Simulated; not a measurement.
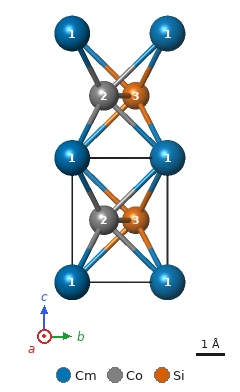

Crystalline CmCoSi (built on the BaPtSb type) (coarse preliminary run), before the relaxation. The picture is a ball-and-stick view of the cell of the calculation, repeated 1 × 1 × 2 with one cell outlined, seen along the a axis.

Case: volume 21.847 Å^3/atom.

All numbers below come from DFT LDA, scalar-relativistic, plane waves, PAW.

The input:
```yaml
crystal:
  lattice:
    - [4.0599334317, -1.0e-10, 0.0]
    - [-2.0299667158, 3.5160054896, 0.0]
    - [0.0, 0.0, 4.5914925386]
  atoms:
    - { symbol: Cm, position: [0.0, 0.0, 0.0], spin: 7.49 }
    - { symbol: Co, position: [0.6666666667, 0.3333333333, 0.5], spin: 0.32 }
    - { symbol: Si, position: [0.3333333333, 0.6666666667, 0.5] }
basis:
  ecutwfc: 420
  ecutrho_ratio: 4
kpoints:
  mp_grid: { grid: [6, 6, 4] }
hamiltonian:
  xc: lda
scf:
  occupations: { method: gaussian, width: 0.05 }
output:
  forces: true
  stress: true
  eigenvalues: true
  populations: true
magnetization:
  spin_polarized: true
relax:
  f_tol: 0.04
  max_steps: 40
  cell: { stress_tol: 0.4, fix: [volume] }
```

Run as
```bash
dft run input.yaml --threads 4 --pin off --max-ram 4096MiB --backend cpu --events-out ev --progress --plain --runs-dir out
```

What does the optimiser find from here?

Answer. The energy falls by 0.4 meV per atom in 1 accepted move (2 points after the start). All forces vanish by symmetry, so only the cell relaxes. The pressure goes from −17.10 to −17.19 GPa. At 1 point the geometry stayed and the basis and grid were re-selected for the new cell (energy shift of less than 0.05 meV per atom at most each time). No atom moves by more than 0.005 Å relative to the cell. The drawn cell changes at constant volume: a = b 4.060 → 4.069 Å (+0.2 %), c 4.591 → 4.570 Å (−0.5 %). Some distances before and after: Co2–Si3 2.344 → 2.349 Å. The space group stays P-6m2 (No. 187). The run may lie on a higher electronic state than the lowest, so the end point isn't shown to be the ground-state structure.

History of the run:

```
step  E − E(0), meV/atom  pressure, GPa                      note
   0                0.00         -17.10                          
   1               -0.42         -17.19                          
   2               -0.41         -17.19  same geometry, new basis
```

Final geometry:

```xyz
3
Lattice="4.0694 0.0000 0.0000 -2.0347 3.5242 0.0000 0.0000 0.0000 4.5702" Properties=species:S:1:pos:R:3 pbc="T T T"
Cm    0.0000    0.0000    4.5702
Co    2.0347    1.1747    2.2851
Si    0.0000    2.3495    2.2851
```

Run time: the LDA fixed-volume relaxation behind this (3 atoms in its input) took 16 s on 4 threads of Arm Neoverse N1, with a peak memory of 0.46 GiB. The host was shared, and the program was a development build.
